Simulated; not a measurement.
# Gaps and decay in ZnCl2/SnS2 stacks, part 4 of 5

Aim: gap, minibands and decay constants of ZnCl2/SnS2 superlattices of several periods. The crystals are ZnCl2 1T layers and SnS2 1T layers, on a common net of side 3.68 Å (+2.2 % and +0.0 % against typed lattice constants near PBE's). Layer spacings come from each crystal relaxed along the normal on that net, and the joins take the mean spacing. The stacks are then relaxed. The first steps treat the bulk crystals alone.

PBE+D3(BJ) DFT, plane waves, PAW files (the session's first sound run).

So far, gap on path (eV): step 3 (the bulk crystal and its band edges, strain 0.0222, crystal ZnCl2 1T layers) 3.86; step 5 (the bulk crystal and its band edges, strain 0, crystal SnS2 1T layers) 1.19; step 7 (band edges of the superlattice, atomic layers of each crystal 12×6) 1.53.

### 8. Minibands and complex bands along the stacking, atomic layers of each crystal 12×6, gap between the searched band edges 1.53303 eV

This step: PBE DFT, plane waves, PAW files; complex bands by layer matching along the plane's normal.

The whole cell is now the period, so open channels are minibands and Im kz is the decay through the stack.

input.yaml

```yaml
crystal:
  lattice:
    - [3.68, 0.0, 0.0]
    - [-1.84, 3.1869734859, 0.0]
    - [0.0, 0.0, 34.3919046282]
  atoms:
    - { symbol: Cl, position: [0.3333333333, 0.6666666667, 0.0012932614] }
    - { symbol: Zn, position: [0.0, 0.0, 0.0396605737] }
    - { symbol: Cl, position: [0.6666666667, 0.3333333333, 0.0780749148] }
    - { symbol: Cl, position: [0.3333333333, 0.6666666667, 0.1663502948] }
    - { symbol: Zn, position: [0.0, 0.0, 0.2047898864] }
    - { symbol: Cl, position: [0.6666666667, 0.3333333333, 0.2432385621] }
    - { symbol: Cl, position: [0.3333333333, 0.6666666667, 0.3310608748] }
    - { symbol: Zn, position: [0.0, 0.0, 0.3695095505] }
    - { symbol: Cl, position: [0.6666666667, 0.3333333333, 0.4079491421] }
    - { symbol: Cl, position: [0.3333333333, 0.6666666667, 0.4962245221] }
    - { symbol: Zn, position: [0.0, 0.0, 0.5346388632] }
    - { symbol: Cl, position: [0.6666666667, 0.3333333333, 0.5730061755] }
    - { symbol: S, position: [0.3333333333, 0.6666666667, 0.6604301294] }
    - { symbol: Sn, position: [0.0, 0.0, 0.7032427078] }
    - { symbol: S, position: [0.6666666667, 0.3333333333, 0.7460756223] }
    - { symbol: S, position: [0.3333333333, 0.6666666667, 0.8282238146] }
    - { symbol: Sn, position: [0.0, 0.0, 0.8710567291] }
    - { symbol: S, position: [0.6666666667, 0.3333333333, 0.9138693075] }
kpoints:
  mp_grid: { grid: [8, 8, 2] }
scf:
  occupations: { method: fixed }
  max_iter: 120
hamiltonian:
  xc: pbe
output:
  eigenvalues: true
  transmission:
    leads: [[0, 0]]
    kpoints: [[0.0, 0.0], [-0.5, 0.0]]
    e_range: [-1.5, 3.03]
    de: 0.06
```

The run is started by

```
$ dft run input.yaml --threads 4 --pin off --max-ram 8192MiB --backend cpu --events-out ev --progress --plain --runs-dir out
```

Numbers of over 12 decimals in the logs are rounded to 6 here.

The program printed:

```text
[...]
Crystal: 18 atoms, lattice volume = 403.350 Å³
Basis set: ecut = 420 eV, 7891 PW (Γ)
Bands: 96, of which v1, the nominal top of the filled ones, is band 78 counted from 1 (77 counted from 0)
Symmetry: 12 space group operations
[...]
k-points: 20 of 128
[...]
SCF iter   1: F=—  HF=-37583.781037 eV  |F-HF|=—  |Δ(HF+E_count)|=         —  Δρ=1.21e-3  dr2=1.85e-2  ethr=1.77e-3  ⟨swp⟩=4.6  Hψ=6808  notcnv=0  defer=319
[...]
SCF iter   8: F=-37583.778126 eV  HF=-37583.778126 eV  |F-HF|=1.44e-8  |Δ(HF+E_count)|=   2.27e-8  Δρ=3.03e-6  dr2=6.28e-8  ethr=6.41e-11  ⟨swp⟩=13.7  Hψ=11238  notcnv=0
SCF 1 converged in 8 iterations: F = -37583.778126 eV  dr2 = 6.28e-8
[...]
transmission: 45 of 90 steps passed
transmission: 90 of 90 steps passed
SCF converged after 8 iterations
Free energy (F): -37583.778126 eV
[...]
Internal energy: -37583.778126 eV  (E = F + TS)
E sigma→0 (E₀):  -37583.778126 eV
Fermi energy:    4.699345 eV
[...]
--- Band table (eV; the first three rows and the last of 20) ---
  k-point 0: bands = [... 74 lower, 4.4516, 4.4961, 4.5367, 4.5367, 6.8231, 7.4028, 7.4888, 7.8287, ... 14 higher]
  k-point 1: bands = [... 74 lower, 4.4516, 4.4943, 4.5367, 4.5367, 6.8265, 7.3520, 7.5723, 7.7716, ... 14 higher]
  k-point 2: bands = [... 74 lower, 4.0245, 4.5345, 4.5981, 4.6490, 7.4442, 7.6228, 7.9832, 8.1362, ... 14 higher]
  k-point 19: bands = [... 74 lower, 3.6406, 3.8810, 4.2362, 4.3996, 7.0039, 7.4494, 8.5903, 8.6777, ... 14 higher]
--- Transmission ---
  basis      : 109 plane waves across, 45 finite elements along
  points     : 2, as listed
  energies   : 76 from -1.500000 to 3.000000 eV about the Fermi level, 0.060000 eV apart; the leads are filled to 0.766514 eV, and channels, transmission and decay are at 0.780000 eV
  crystal 0  : Cl8Zn4S4Sn2, at the sites [0, 0], period 34.3919 Å: whole cells are its period
    offset         : up to 0.0000 Å between an atom of the period and one for which it stands
    channels       : 0.000000e0 a spin
    conductance    : none, the energies end too early or step too widely for 300 K: set another output.transmission.e_range or a lower de, or, where they end at an eighth of basis.ecutwfc, a higher one
    slowest decay  : 0.2519 /Å at (0.0000, 0.0000)
```

Elapsed: 26 s, on 4 threads of Arm Neoverse V2, shared host; peak memory 1.5 GiB.

Numbers from this step:

```yaml
decay_constant_at_the_filling_level_zone_centre: 0.2519 Å⁻¹
decay_constant_at_the_filling_level_slowest_listed_point: 0.2519 Å⁻¹
```

Lower lead, k parallel (0, 0); values up to 0.524 1/Å, a degenerate pair printed once or twice; energies at which all values exceed this have no row. The Im kz of the slowest decaying states by energy, zero at the highest filled level on the SCF mesh:

| energy (eV) | decay 1 (Å⁻¹) | decay 2 (Å⁻¹) |
| --- | --- | --- |
| -1.500 | 0.0408 | 0.493 |
| -1.020 | 0.0588 | - |
| -0.480 | 0.160 | - |
| 0.000 | 0.191 | - |
| 0.480 | 0.241 | - |
| 1.020 | 0.253 | - |
| 1.500 | 0.234 | - |
| 1.980 | 0.165 | - |
| 2.520 | 0.0987 | - |
| 3.000 | 0.0449 | - |

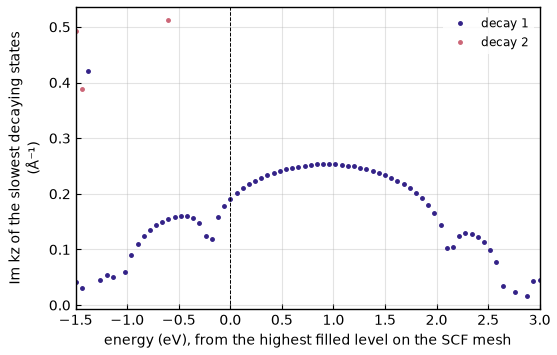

Im kz of the slowest decaying states against energy.

Lower lead, k parallel (-0.5, 0); values up to 0.524 1/Å, a degenerate pair printed once or twice; energies at which all values exceed this have no row. Im kz of the slowest decaying states against energy, zero at the highest filled level on the SCF mesh:

```csv
energy (eV),decay 1 (Å⁻¹),decay 2 (Å⁻¹),decay 3 (Å⁻¹)
-1.500,0.0233,0.0419,0.139
-1.020,0.260,0.347,-
-0.480,0.237,0.318,0.338
0.000,0.353,0.477,-
0.480,0.374,-,-
1.020,0.371,-,-
1.500,0.270,0.355,-
1.980,0.350,-,-
2.520,0.349,-,-
3.000,0.310,-,-
```

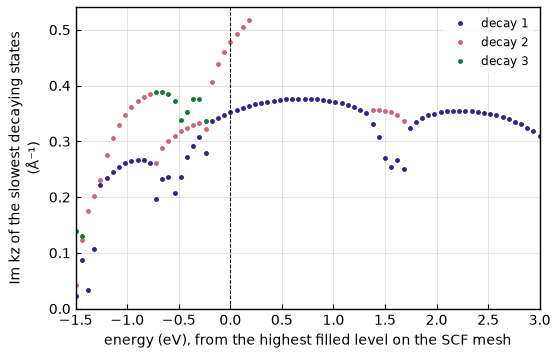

Im kz of the slowest decaying states against energy.

At the listed wavevectors the last open channel is at -1.08 eV and the next at +2.70 eV on the grid, wider than the gap, since narrow bands can fall between grid energies. At +0.78 eV, the grid energy nearest the filling level (the middle of the gap on the SCF mesh), the slowest state at the listed wavevectors decays with κ = 0.252 Å⁻¹, its amplitude falling by e over 4.0 Å.

### 9. Relaxation, stack ZnCl2 3 / SnS2 12, atomic layers of each crystal 3×12

This step: PBE+D3(BJ) DFT, plane waves, PAW files.

System of this step: ZnCl2 (3) / SnS2 (12). The cell holds 15 atoms: 2 Cl, 1 Zn, 8 S and 4 Sn. Its edges and angles: a = 3.680 Å, b = 3.680 Å, c = 28.869 Å, α = 90.0°, β = 90.0°, γ = 120.0°. Regions: 0: ZnCl2, 3 atoms (2 Cl and 1 Zn); 1: SnS2, 12 atoms (8 S and 4 Sn). The structure's axis is c.

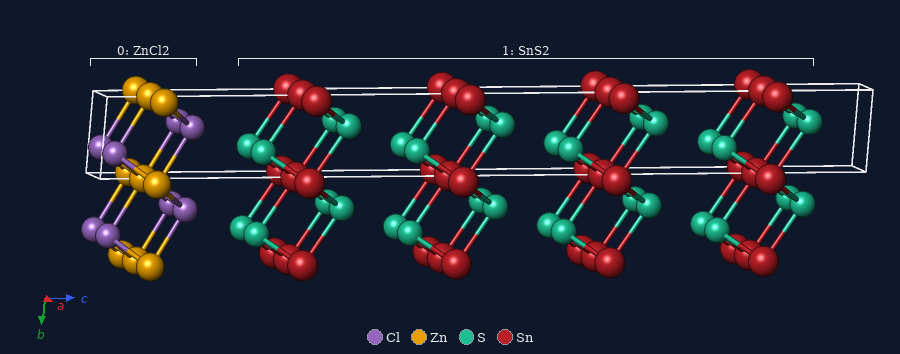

The cell of this step (chlorine purple, zinc orange, sulfur teal, tin red). 2×2×1 cells are drawn. Some periodic images of atoms are drawn too.

The stack is relaxed at a fixed cell, since the spacings at the joins were only estimated. The total length stays as laid.

input.yaml

```yaml
crystal:
  lattice:
    - [3.68, 0.0, 0.0]
    - [-1.84, 3.1869734859, 0.0]
    - [0.0, 0.0, 28.8694732242]
  atoms:
    - { symbol: Cl, position: [0.3333333333, 0.6666666667, 0.0] }
    - { symbol: Zn, position: [0.0, 0.0, 0.0458114948] }
    - { symbol: Cl, position: [0.6666666667, 0.3333333333, 0.0916229897] }
    - { symbol: S, position: [0.3333333333, 0.6666666667, 0.1938031947] }
    - { symbol: Sn, position: [0.0, 0.0, 0.244878243] }
    - { symbol: S, position: [0.6666666667, 0.3333333333, 0.2959532913] }
    - { symbol: S, position: [0.3333333333, 0.6666666667, 0.3944253626] }
    - { symbol: Sn, position: [0.0, 0.0, 0.4455004109] }
    - { symbol: S, position: [0.6666666667, 0.3333333333, 0.4965754592] }
    - { symbol: S, position: [0.3333333333, 0.6666666667, 0.5950475305] }
    - { symbol: Sn, position: [0.0, 0.0, 0.6461225788] }
    - { symbol: S, position: [0.6666666667, 0.3333333333, 0.6971976271] }
    - { symbol: S, position: [0.3333333333, 0.6666666667, 0.7956696984] }
    - { symbol: Sn, position: [0.0, 0.0, 0.8467447467] }
    - { symbol: S, position: [0.6666666667, 0.3333333333, 0.897819795] }
kpoints:
  mp_grid: { grid: [8, 8, 2] }
scf:
  occupations: { method: fixed }
  max_iter: 120
hamiltonian:
  xc: pbe
  dispersion: d3bj
output:
  eigenvalues: false
  forces: true
relax:
  f_tol: 0.02
  max_steps: 40
```

The program printed:

```text
[...]
Crystal: 15 atoms, lattice volume = 338.583 Å³
Basis set: ecut = 420 eV, 6589 PW (Γ), exchange–correlation on 50×50×400 points (8 copies of the dense FFT grid, shifted against one another)
Bands: 80, of which v1, the nominal top of the filled ones, is band 65 counted from 1 (64 counted from 0)
Symmetry: 12 space group operations
[...]
k-points: 20 of 128
[...]
SCF iter   1: F=—  HF=-36803.481441 eV  |F-HF|=—  |Δ(HF+E_count)|=         —  Δρ=1.21e-3  dr2=1.51e-2  ethr=1.77e-3  ⟨swp⟩=4.8  Hψ=5322  notcnv=0  defer=242
[...]
SCF iter   7: F=-36803.477647 eV  HF=-36803.477647 eV  |F-HF|=3.39e-7  |Δ(HF+E_count)|=   2.05e-6  Δρ=1.33e-5  dr2=6.78e-7  ethr=7.69e-9  ⟨swp⟩=3.0  Hψ=5037  notcnv=0
SCF 1 converged in 7 iterations: F = -36803.477647 eV  dr2 = 6.78e-7
[...]
relax step   1: F+E_penalty+E_count = -36803.47764681 eV  Δ(F+E_penalty+E_count) = +0.000e0 eV  max|allowed force component| = 3.801e-2 eV/Å  Δτ_max = 0.0000 Å  (7 SCF iters, dr2 threshold 1.00e-5 eV, accepted)
[...]
SCF iter   8: F=-36803.475925 eV  HF=-36803.475925 eV  |F-HF|=5.37e-9  |Δ(HF+E_count)|=   5.39e-7  Δρ=2.51e-6  dr2=4.66e-8  ethr=7.69e-11  ⟨swp⟩=5.0  Hψ=5613  notcnv=0
SCF 2 converged in 8 iterations: F = -36803.475925 eV  dr2 = 4.66e-8
relax step   2: F+E_penalty+E_count = -36803.47592494 eV  Δ(F+E_penalty+E_count) = +1.722e-3 eV  max|allowed force component| = 4.078e-2 eV/Å  Δτ_max = 0.0872 Å  (8 SCF iters, rejected (line search))
SCF iter   1: F=—  HF=-36803.485586 eV  |F-HF|=—  |Δ(HF+E_count)|=         —  Δρ=3.41e-3  dr2=4.38e-2  ethr=3.69e-4  ⟨swp⟩=4.8  Hψ=3157  notcnv=0  defer=231
[...]
SCF iter   8: F=-36803.478406 eV  HF=-36803.478406 eV  |F-HF|=3.66e-8  |Δ(HF+E_count)|=   2.54e-7  Δρ=2.60e-6  dr2=3.56e-8  ethr=7.69e-11  ⟨swp⟩=4.7  Hψ=5600  notcnv=0
SCF 3 converged in 8 iterations: F = -36803.478406 eV  dr2 = 3.56e-8
relax step   3: F+E_penalty+E_count = -36803.47840612 eV  Δ(F+E_penalty+E_count) = -7.593e-4 eV  max|allowed force component| = 1.193e-2 eV/Å  Δτ_max = 0.0424 Å  (8 SCF iters, accepted)
SCF iter   1: F=—  HF=-36803.480141 eV  |F-HF|=—  |Δ(HF+E_count)|=         —  Δρ=1.63e-3  dr2=1.01e-2  ethr=7.71e-5  ⟨swp⟩=4.7  Hψ=3133  notcnv=0  defer=236
[...]
SCF iter   7: F=-36803.478510 eV  HF=-36803.478509 eV  |F-HF|=4.46e-8  |Δ(HF+E_count)|=   2.88e-7  Δρ=3.21e-6  dr2=3.45e-8  ethr=7.69e-11  ⟨swp⟩=5.0  Hψ=5937  notcnv=0
SCF 4 converged in 7 iterations: F = -36803.478510 eV  dr2 = 3.45e-8
relax step   4: F+E_penalty+E_count = -36803.47850951 eV  Δ(F+E_penalty+E_count) = -1.034e-4 eV  max|allowed force component| = 1.301e-2 eV/Å  Δτ_max = 0.0264 Å  (7 SCF iters, accepted)
SCF converged after 7 iterations
Free energy (F): -36803.478510 eV
[...]
Internal energy: -36803.478510 eV  (E = F + TS)
E sigma→0 (E₀):  -36803.478510 eV
Fermi energy:    6.042832 eV
[...]
--- Forces (eV/Å), atoms counted from 1 ---
  atom   1  Cl     0.00000000     0.00000000    -0.00755975
  atom   2  Zn    -0.00000000     0.00000000     0.00000000
  atom   3  Cl     0.00000000    -0.00000000     0.00755975
  atom   4  S     -0.00000000     0.00000000     0.00070132
  atom   5  Sn    -0.00000000    -0.00000000    -0.00233081
  atom   6  S     -0.00000000    -0.00000000    -0.00677913
  atom   7  S     -0.00000000     0.00000000    -0.00110502
  atom   8  Sn    -0.00000000     0.00000000     0.00191183
  atom   9  S      0.00000000    -0.00000000     0.01301446
  atom  10  S      0.00000000     0.00000000    -0.01301446
  atom  11  Sn     0.00000000    -0.00000000    -0.00191183
  atom  12  S     -0.00000000    -0.00000000     0.00110502
  atom  13  S      0.00000000     0.00000000     0.00677913
  atom  14  Sn     0.00000000     0.00000000     0.00233081
  atom  15  S      0.00000000    -0.00000000    -0.00070132
  max |Σ_I F_I| component: 3.70e-17 eV/Å
--- Relaxed structure (4 steps of the walk, 3 accepted, 0 SCFs on fresh bases) ---
  F+E_penalty+E_count = -36803.47850951 eV   max|allowed force component| = 1.301e-2 eV/Å
  atoms:
    - { symbol: Cl, position: [0.333333, 0.666667, 0.000134426] }
    - { symbol: Zn, position: [0, 0, 0.045811] }
    - { symbol: Cl, position: [0.666667, 0.333333, 0.091489] }
    - { symbol: S, position: [0.333333, 0.666667, 0.195341] }
    - { symbol: Sn, position: [0, 0, 0.246391] }
    - { symbol: S, position: [0.666667, 0.333333, 0.297457] }
    - { symbol: S, position: [0.333333, 0.666667, 0.394512] }
    - { symbol: Sn, position: [0, 0, 0.445543] }
    - { symbol: S, position: [0.666667, 0.333333, 0.496572] }
    - { symbol: S, position: [0.333333, 0.666667, 0.595051] }
    - { symbol: Sn, position: [0, 0, 0.646080] }
    - { symbol: S, position: [0.666667, 0.333333, 0.697111] }
    - { symbol: S, position: [0.333333, 0.666667, 0.794166] }
    - { symbol: Sn, position: [0, 0, 0.845232] }
    - { symbol: S, position: [0.666667, 0.333333, 0.896282] }
[...]
```

Elapsed: 22 s, on 4 threads; peak memory 1.2 GiB; 86 s of CPU time.

Relaxation path:

```
step  energy less that of the first step (eV)  largest force component (eV/Å)
   1                                   0.0000                          0.0380
   2                                   0.0017                          0.0408
   3                                  -0.0008                          0.0119
   4                                  -0.0009                          0.0130
```

Relaxation step 2 was tried and not accepted.

The run keeps the 12 symmetry operations that it works with, so distortions that break them were not tested.

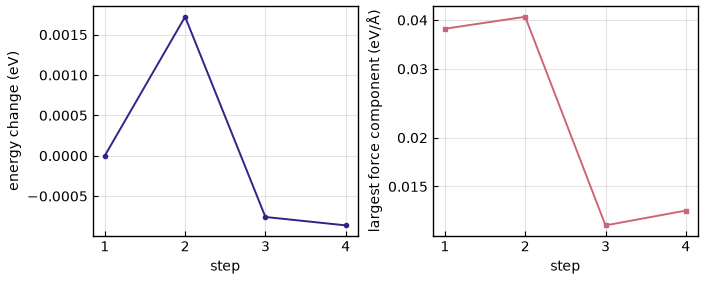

Energy and largest force along the relaxation.

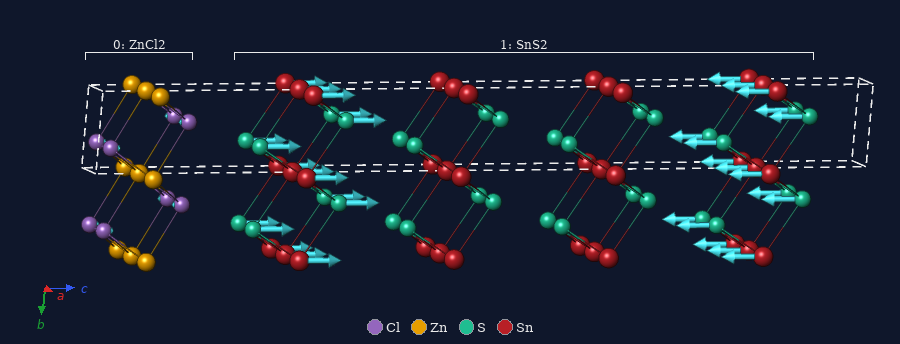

Displacements in the relaxation, exaggerated; the longest in the cell stands for 0.04 Å. 2×2×1 cells are drawn. Some periodic images of atoms are drawn too.

The atoms that moved most (Å):

| atom | dx | dy | dz | length |
| --- | --- | --- | --- | --- |
| S15 | 0.000 | 0.000 | -0.044 | 0.044 |
| S4 | 0.000 | 0.000 | 0.044 | 0.044 |
| Sn14 | 0.000 | 0.000 | -0.044 | 0.044 |
| Sn5 | 0.000 | 0.000 | 0.044 | 0.044 |
| S13 | 0.000 | 0.000 | -0.043 | 0.043 |
| S6 | 0.000 | 0.000 | 0.043 | 0.043 |

The relaxed structure:

```cif
data_structure
_symmetry_space_group_name_H-M 'P 1'
_symmetry_Int_Tables_number 1
_cell_length_a 3.6800
_cell_length_b 3.6800
_cell_length_c 28.8695
_cell_angle_alpha 90.000
_cell_angle_beta 90.000
_cell_angle_gamma 120.000
_cell_volume 338.58
loop_
_atom_site_label
_atom_site_type_symbol
_atom_site_fract_x
_atom_site_fract_y
_atom_site_fract_z
_atom_site_occupancy
Cl1 Cl 0.33333 0.66667 0.00013 1
Zn2 Zn 0.00000 0.00000 0.04581 1
Cl3 Cl 0.66667 0.33333 0.09149 1
S4 S 0.33333 0.66667 0.19534 1
Sn5 Sn 0.00000 0.00000 0.24639 1
S6 S 0.66667 0.33333 0.29746 1
S7 S 0.33333 0.66667 0.39451 1
Sn8 Sn 0.00000 0.00000 0.44554 1
S9 S 0.66667 0.33333 0.49657 1
S10 S 0.33333 0.66667 0.59505 1
Sn11 Sn 0.00000 0.00000 0.64608 1
S12 S 0.66667 0.33333 0.69711 1
S13 S 0.33333 0.66667 0.79417 1
Sn14 Sn 0.00000 0.00000 0.84523 1
S15 S 0.66667 0.33333 0.89628 1
```

Numbers from this step:

```
free energy  : -36803.4785 eV
Fermi energy : 6.043 eV
```

The largest force component on a free atom ends at 0.013 eV/Å.

### 10. Band edges of the superlattice, atomic layers of each crystal 3×12

This step: PBE DFT, plane waves, PAW files.

Another period, with its own band edges.

input.yaml

```yaml
crystal:
  lattice:
    - [3.68, 0.0, 0.0]
    - [-1.84, 3.1869734859, 0.0]
    - [0.0, 0.0, 28.8694732242]
  atoms:
    - { symbol: Cl, position: [0.3333333333, 0.6666666667, 0.000134426] }
    - { symbol: Zn, position: [0.0, 0.0, 0.0458114948] }
    - { symbol: Cl, position: [0.6666666667, 0.3333333333, 0.0914885637] }
    - { symbol: S, position: [0.3333333333, 0.6666666667, 0.1953414062] }
    - { symbol: Sn, position: [0.0, 0.0, 0.246390825] }
    - { symbol: S, position: [0.6666666667, 0.3333333333, 0.2974565101] }
    - { symbol: S, position: [0.3333333333, 0.6666666667, 0.3945121533] }
    - { symbol: Sn, position: [0.0, 0.0, 0.4455434726] }
    - { symbol: S, position: [0.6666666667, 0.3333333333, 0.4965715493] }
    - { symbol: S, position: [0.3333333333, 0.6666666667, 0.5950514404] }
    - { symbol: Sn, position: [0.0, 0.0, 0.6460795171] }
    - { symbol: S, position: [0.6666666667, 0.3333333333, 0.6971108364] }
    - { symbol: S, position: [0.3333333333, 0.6666666667, 0.7941664796] }
    - { symbol: Sn, position: [0.0, 0.0, 0.8452321647] }
    - { symbol: S, position: [0.6666666667, 0.3333333333, 0.8962815835] }
kpoints:
  mp_grid: { grid: [8, 8, 2] }
  band_path: { path: [VBM, CBM], npoints: 24 }
scf:
  occupations: { method: fixed }
  max_iter: 120
hamiltonian:
  xc: pbe
output:
  eigenvalues: true
  write_potential: true
  write_density: true
  volumetric_format: npy
```

The program printed:

```text
[...]
Crystal: 15 atoms, lattice volume = 338.583 Å³
Basis set: ecut = 420 eV, 6589 PW (Γ)
Bands: 80, of which v1, the nominal top of the filled ones, is band 65 counted from 1 (64 counted from 0)
Symmetry: 12 space group operations
[...]
k-points: 20 of 128
[...]
SCF iter   1: F=—  HF=-36798.896177 eV  |F-HF|=—  |Δ(HF+E_count)|=         —  Δρ=1.22e-3  dr2=1.75e-2  ethr=1.77e-3  ⟨swp⟩=4.5  Hψ=5492  notcnv=0  defer=233
[...]
SCF iter   9: F=-36798.892068 eV  HF=-36798.892068 eV  |F-HF|=6.60e-8  |Δ(HF+E_count)|=   1.33e-8  Δρ=3.92e-6  dr2=4.05e-8  ethr=7.69e-11  ⟨swp⟩=12.4  Hψ=7345  notcnv=0
SCF 1 converged in 9 iterations: F = -36798.892068 eV  dr2 = 4.05e-8
[...]
SCF converged after 9 iterations
Free energy (F): -36798.892068 eV
[...]
Internal energy: -36798.892068 eV  (E = F + TS)
E sigma→0 (E₀):  -36798.892068 eV
Fermi energy:    6.042830 eV
[...]
--- Band table (eV; the first three rows and the last of 20) ---
  k-point 0: bands = [... 61 lower, 5.7289, 5.7615, 5.7615, 6.0030, 7.8707, 8.2899, 8.5575, 8.9357, ... 11 higher]
  k-point 1: bands = [... 61 lower, 5.7285, 5.7617, 5.7617, 5.9373, 7.9375, 8.1631, 8.6729, 8.8765, ... 11 higher]
  k-point 2: bands = [... 61 lower, 5.7584, 5.8343, 5.8815, 6.0428, 8.6068, 8.6866, 8.8114, 8.8972, ... 11 higher]
  k-point 19: bands = [... 61 lower, 5.3511, 5.4827, 5.6231, 5.7338, 8.0624, 8.2733, 8.5818, 8.7858, ... 11 higher]
```

Wall time 56 s (4 threads); peak memory 1.1 GiB; 3.6 min of CPU time.

Numbers from this step:

- free energy: -36798.8921 eV
- gap on the k-mesh: 1.373 eV
- gap on path: 1.338 eV, by band count; negative where bands overlap
- edge places on path: 0, 0.6856 1/A along the path

Electronic bands along the path, in eV, zero at the Fermi level (highest filled level under fixed occupations); # counts the bands kept:

```
point    #32    #33    #34    #35   #36   #37   #38   #39
  VBM  -0.43  -0.36  -0.21   0.03  2.72  2.76  2.78  2.81
  CBM  -0.60  -0.56  -0.41  -0.32  1.36  1.47  1.52  1.65
```

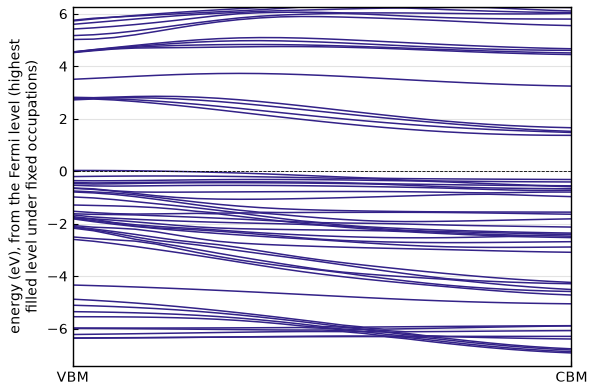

Electronic bands along the path.

The searched edges give 1.34 eV, under the 1.37 eV of the mesh, which misses an edge.

For the gap on path, step 7 gave 1.53 eV; this run, with 15 atoms and atomic layers of each crystal 3×12, gives 1.34 eV.

(Continued in part 5 of 5.)

[Logs are printed without paths, hosts, clocks, repeated set-up lines and the standing remarks that a program may print on its own settings, such as how far it seeks lower states.]

[Hosts, paths, dates, database ids (printed as entryN), source tags and the programs' standing remarks are cut or masked in the printed files.]
